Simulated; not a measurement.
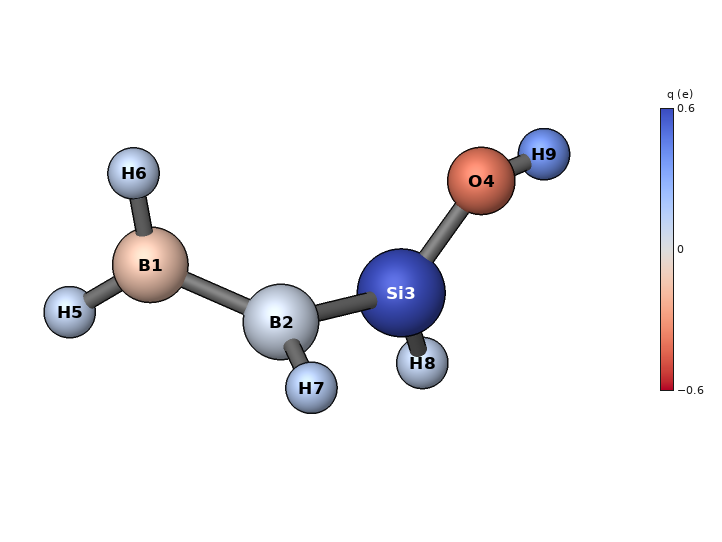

Atoms are coloured by their Mulliken charges. Charge +1, singlet. Computed geometry: PBE0-D4/def2-TZVP optimisation. No frequency run is at hand to confirm it as a minimum. Properties computed with RKS PBE0-D4/def2-TZVP.

Give the Mulliken charges atom by atom.

```csv
atom,value (e)
B1,−0.14
B2,0.06
Si3,0.59
O4,−0.38
H5,0.11
H6,0.11
H7,0.15
H8,0.11
H9,0.39
```

Mulliken values depend strongly on the basis set and can even reverse the polarity of a bond.

Time and hardware: the PBE0-D4/def2-TZVP relaxation behind this (9 atoms in its input) needed 53 s of wall time on 2 threads of Arm Neoverse V1. The host was shared with other jobs. The program was a development build.
